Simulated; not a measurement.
**CsTl2H3: density, localisation and related maps**

The calculation's input:

```
crystal:
  lattice:
    - [-3.896109012, 5.4159254812, 11.2721213972]
    - [1.9869786729, -2.7332618152, 5.6618589999]
    - [1.9585666089, 2.7407381678, -5.6483793586]
  atoms:
    - { symbol: Cs, position: [0.0075730628, 0.0296310775, 0.0325759203] }
    - { symbol: Tl, position: [0.3360740034, 0.658479576, 0.0159492814] }
    - { symbol: Tl, position: [0.1614742242, 0.3524011217, 0.0192308096] }
    - { symbol: H, position: [0.253710679, -0.0011744755, 0.5386624252] }
    - { symbol: H, position: [0.1037512641, 0.6866801968, 0.467957956] }
    - { symbol: H, position: [0.397789175, 0.2776010747, 0.5011712961] }
    - { symbol: Cs, position: [0.5188211293, 0.0241363935, 0.036908708] }
    - { symbol: Tl, position: [0.8174896449, 0.6430107073, -0.0080852843] }
    - { symbol: Tl, position: [0.6729542809, 0.315975393, -0.0337352529] }
    - { symbol: H, position: [0.7531278943, -0.0028842312, 0.5022804031] }
    - { symbol: H, position: [0.5925710415, 0.6922087426, 0.4696998946] }
    - { symbol: H, position: [0.9077426373, 0.3309651451, 0.5440848364] }
kpoints:
  mp_grid: { grid: [6, 6, 6] }
hamiltonian:
  xc: pbesol
scf:
  occupations: { method: fermi_dirac, width: 0.05 }
relax:
  f_tol: 0.01
  cell: {}
  max_steps: 120
output:
  write_density: true
  write_potential: true
  elf: true
  volumetric_format: npy
```

Below, planes, directions and counts refer to the conventional cell (a = 13.79 Å, b = 4.07 Å, c = 11.21 Å, α = 90.00°, β = 120.23°, γ = 90.00°).

The fields are those of the relaxed geometry.

Space group C2/c (the run itself found P1); a cell that goes back to a database of computed crystals (as listed there, or changed since), not necessarily the ambient phase; started from the NaPr2Se3-71 prototype, which need not be the ambient phase; changed on purpose from its base cell (shaken).

The calculation used DFT, PBEsol, plane waves, PAW.

Core electrons are frozen (PAW), and the valence fields are smoothed inside the atomic spheres.

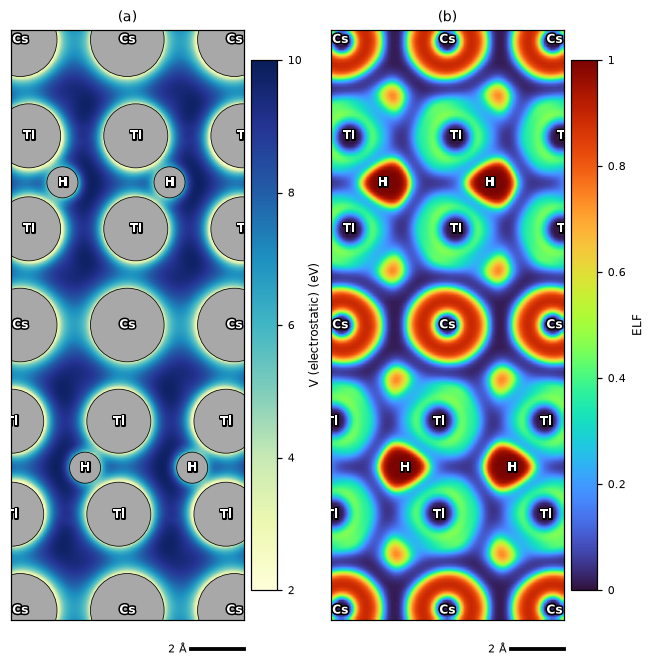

Figure 1. (a) electrostatic potential (local pseudopotential plus Hartree) felt by an electron; (b) electron localisation function on the (101) plane of the conventional cell. Grey discs cover the atomic cores in the potential map.

### Describe what can be read from this map.

- Atoms in the plane: Cs, Tl and H.
- Tl–H (2.19 Å): the ELF climbs to about 1 towards the hydrogen.
- The features right at Cs lie inside the PAW spheres, where the map follows smoothed inner orbitals and isn't to be read closely.
- Outside the cores the potential energy rises away from the atoms and is highest about 1.1 Å from the nearest atoms; its zero is arbitrary.

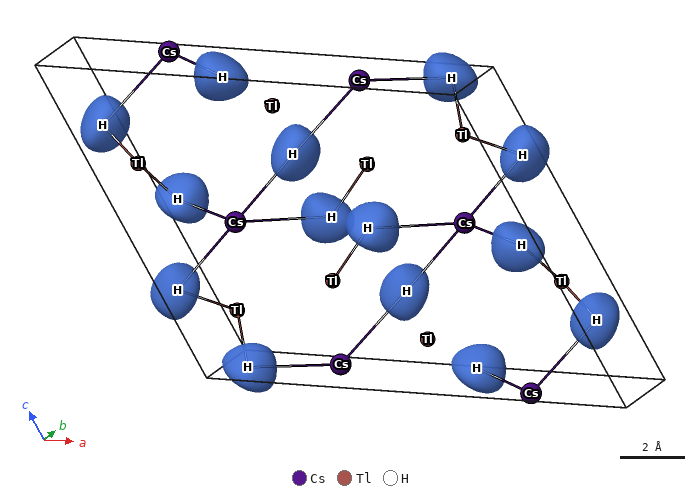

Figure 2. Isosurface of the electron localisation function at 0.8 (blue), seen at an oblique angle. Only the valence region is drawn (cores and ρ < 0.01 e/Å³ removed). Sticks mark near contacts.

### Where are the electrons localised?

The surface consists of twelve regions around hydrogen nuclei, counted in one cell of 24 atoms. Regions shared between cells count once. Profiles from the grid: Tl–H (2.07 Å): the ELF climbs to about 1 towards the hydrogen. Cs–H (3.09 Å): the ELF climbs to about 1 towards the hydrogen.

Time and hardware: the PBEsol relaxation behind this (12 atoms in its input) took 14 min on one NVIDIA H100 GPU, with 2 threads of AMD EPYC 7R13 (Zen 3). The host was shared, so the time is rough. The program was a development build.
